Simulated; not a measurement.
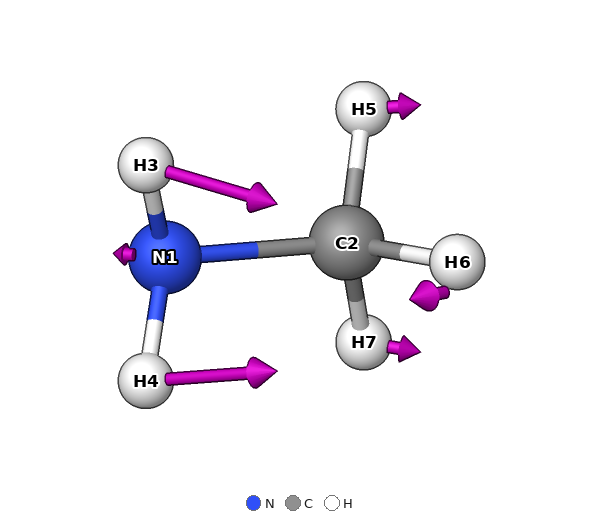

The arrows show one normal mode. Harmonic vibrations computed with RKS PBE0-D4/def2-TZVP at a stationary point of the same level.

### Describe the motion.

Mostly C–N–H bending.

### Estimate its harmonic wavenumber.

832 cm⁻¹; it is mode 2 of 15 counted from the lowest.

Cost: the PBE0-D4/def2-TZVP vibrational analysis behind this (7 atoms in its input) took 8.5 s of wall time on 8 threads of Arm Neoverse V1. The host was shared, and the program was a development build.
